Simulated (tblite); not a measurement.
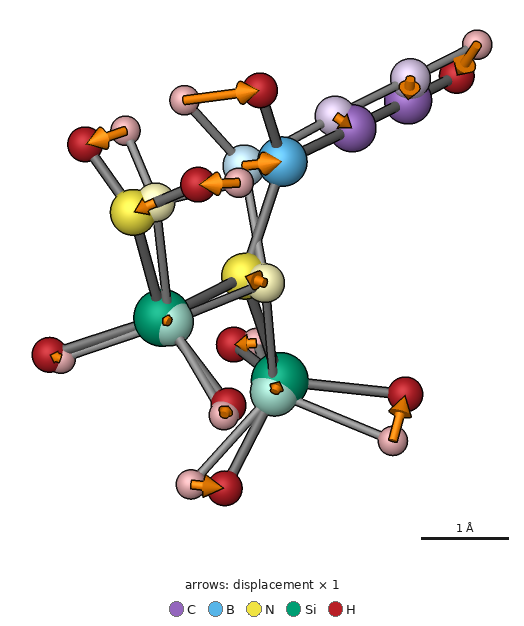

This is a relaxation of C2H9BN2Si2. The starting structure is drawn faded, the final one solid; orange arrows show the displacements, at their true length. The two geometries are superimposed by the best rigid fit.

A ball-and-stick model, seen from a free direction.

These are results of tblite 0.8.0, GFN2-xTB geometry optimisation, gas phase, not measurements. 

Atoms of which element are displaced furthest, and by how much?

Answer. Hydrogen: up to 1.01 Å, against 0.53 Å for boron.

What happened in the run?

Answer. An H atom moves most after the best rigid fit: 1.01 Å. By element the largest moves are H 1.01 Å, B 0.53 Å, C 0.34 Å, N 0.30 Å, Si 0.16 Å. Some distances before and after: B–N 1.513 → 1.411 Å, N–Si 1.777 → 1.719 Å, N–Si 1.807 → 1.757 Å, H–N 1.053 → 1.007 Å. Bond angles that change, for instance: Si–N–H 107.3° → 118.4°, B–N–Si 110.2° → 119.4°, Si–N–H 109.9° → 118.2°. Over 135 geometry steps the energy falls by 21.0 kcal/mol. Cost: 1.6 s on 1 thread of Arm Neoverse N1 (shared host).
